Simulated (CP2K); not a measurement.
Fluoroethylene carbonate has these distinct C atoms: C2 (bonded to C, F, O and H), C3 (bonded to C, O and 2 H) and C5 (bonded to 3 O).

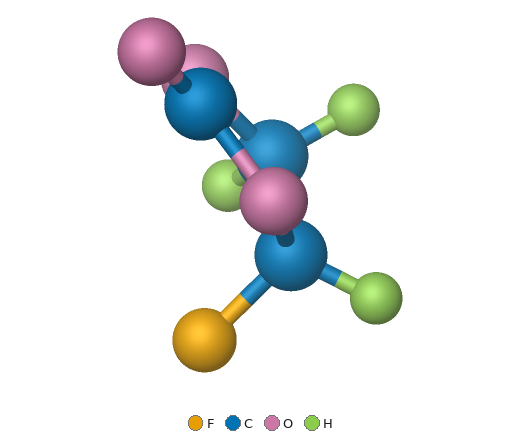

The molecule (fluorine orange, carbon blue, oxygen pink, hydrogen green).

```xyz
10

F    -1.1361    1.1750   -1.0606
C    -0.5812    0.7630    0.1607
C    -0.6248   -0.7568    0.2435
O     0.6367   -1.1413   -0.3488
C     1.4728   -0.0605   -0.3449
O     2.6130   -0.0669   -0.7068
O     0.8002    1.0635    0.1588
H    -1.0753    1.3224    0.9624
H    -1.4420   -1.1836   -0.3462
H    -0.6633   -1.1148    1.2820
```

Their partial C K spectra (CP2K XAS_TDP, all-electron GAPW, PBEh(45%), aug-cc-pVDZ, TDA, GW2X-corrected core level, no relativity) are given in random order, each times the number of alike atoms.

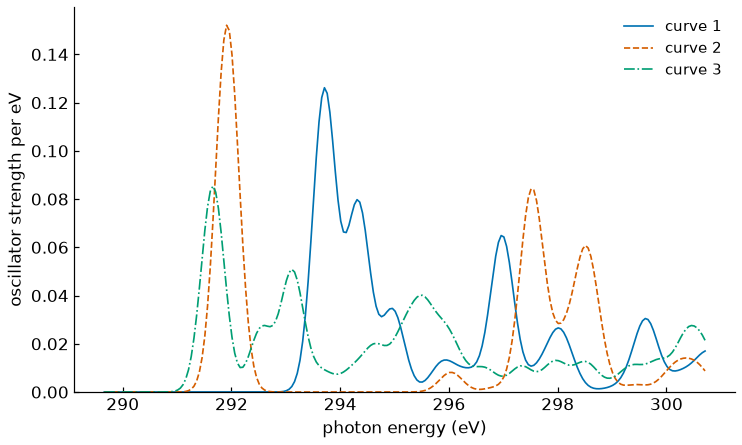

Gaussian full width 0.5 eV, oscillator strength per eV, alike atoms added, rows of zeros left out.

**Question.** Which curve belongs to which atom?

Curve 1: C2 (bonded to C, F, O and H), leading line at 293.71 eV (f = 0.067 an atom), ionisation energy 297.44 eV, term value 3.73 eV. Curve 2: C5 (bonded to 3 O), leading line at 291.92 eV (f = 0.081 an atom), ionisation energy 298.36 eV, term value 6.44 eV. Curve 3: C3 (bonded to C, O and 2 H), leading line at 291.66 eV (f = 0.045 an atom), ionisation energy 295.30 eV, term value 3.64 eV. The leading line of an atom is its first one with 35 % of the strongest within 2.5 eV of its lowest line over the strength cut. A line lies at the core ionisation energy, which rises as an atom loses charge to its neighbours or to a π system, less the term value, which is large for a low π* or σ* orbital with weight on that atom.

Run time: 36 s on 2 threads of Arm Neoverse V1, shared host (CP2K, core-level spectrum, PBEh(45%), all-electron, C3H3FO3, 10 atoms, basis aug-cc-pVDZ).

[Banner, clock and machine lines of the logs are left out without a mark of their own.]

[Logs are printed without paths, hosts, clocks, repeated set-up lines and the standing remarks that a program may print on its own settings, such as how far it seeks lower states.]

[Hosts, paths, dates, database ids (printed as entryN), source tags and the programs' standing remarks are cut or masked in the printed files.]
